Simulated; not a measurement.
```sh
dft run in.yaml --threads 2 --pin off --events-out ev --progress --plain --max-ram 4352MiB
```

```yaml
crystal:
  periodic: [false, false, false]
  atoms:
    - {symbol: Cl, position_ang: [-2.096849, 0.138752, -0.383856]}
    - {symbol: Sn, position_ang: [0.103223, 0.147893, -0.024881]}
    - {symbol: Cl, position_ang: [0.936059, -1.801927, 0.663485]}
    - {symbol: H, position_ang: [1.057567, 1.515272, -0.254747]}
basis:
  gaussian: {orbitals: def2-TZVPP}
total_charge: 1
hamiltonian: {xc: {name: wB97M-V}}
```

Work out the structure from the coordinates.

Formula Cl2HSn(+). Its SMILES string is `[Cl][SnH+][Cl]`. This geometry has C2v symmetry. All atoms lie on one plane. Coordination: 1 Sn trigonal planar.

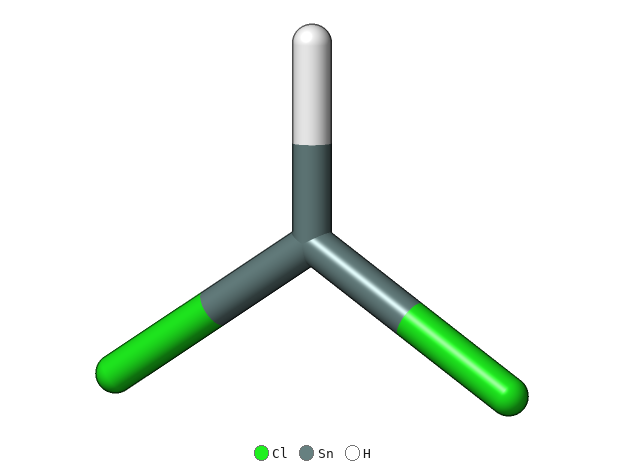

Run time: the wB97M-V/def2-TZVPP run behind this (4 atoms in its input) needed 7.5 s of wall time on 2 threads of Arm Neoverse V1. The host was shared, and the program was a development build.
